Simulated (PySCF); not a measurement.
```xyz
21
charge 0, multiplicity 1
C     2.2536   -0.1720    0.7983
C     2.1489    0.1069   -0.6956
C     0.7849    0.6996   -1.0669
C    -0.3181   -0.2915   -0.8572
C    -1.3410   -0.1785   -0.0192
C    -2.3941   -1.2420    0.0857
C    -1.5543    1.0109    0.8777
H     1.4560   -0.8417    1.1125
H     3.2091   -0.6339    1.0374
H     2.1697    0.7531    1.3652
H     2.2986   -0.8229   -1.2491
H     2.9373    0.8026   -0.9926
H     0.8016    0.9823   -2.1243
H     0.6118    1.6031   -0.4828
H    -0.2338   -1.1845   -1.4648
H    -2.2104   -2.0532   -0.6143
H    -2.4164   -1.6517    1.0960
H    -3.3765   -0.8178   -0.1219
H    -1.8647    1.8788    0.2960
H    -0.6418    1.2708    1.4096
H    -2.3293    0.7986    1.6099
```

Geometry: an end point of a reaction path computed with GFN2-xTB.

What structure does this define?

It has 21 atoms: 7 carbon and 14 hydrogen (C₇H₁₄). Its SMILES string is `CCCC=C(C)C`. It has no ring. Among its groups: alkene. Coordination: 5 C tetrahedral; 2 C trigonal planar.

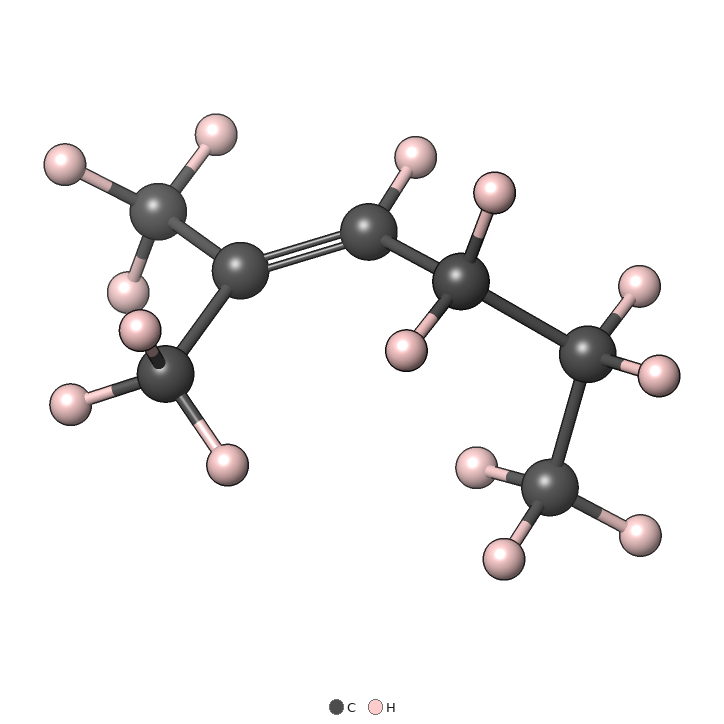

Time and hardware: the PBE0/pcSseg-1 NMR shielding run behind this (21 atoms in its input) took 30 s (wall time) on one thread of Arm Neoverse V1, with a peak memory of 0.79 GiB. The host was shared with other jobs, which can slow a run.
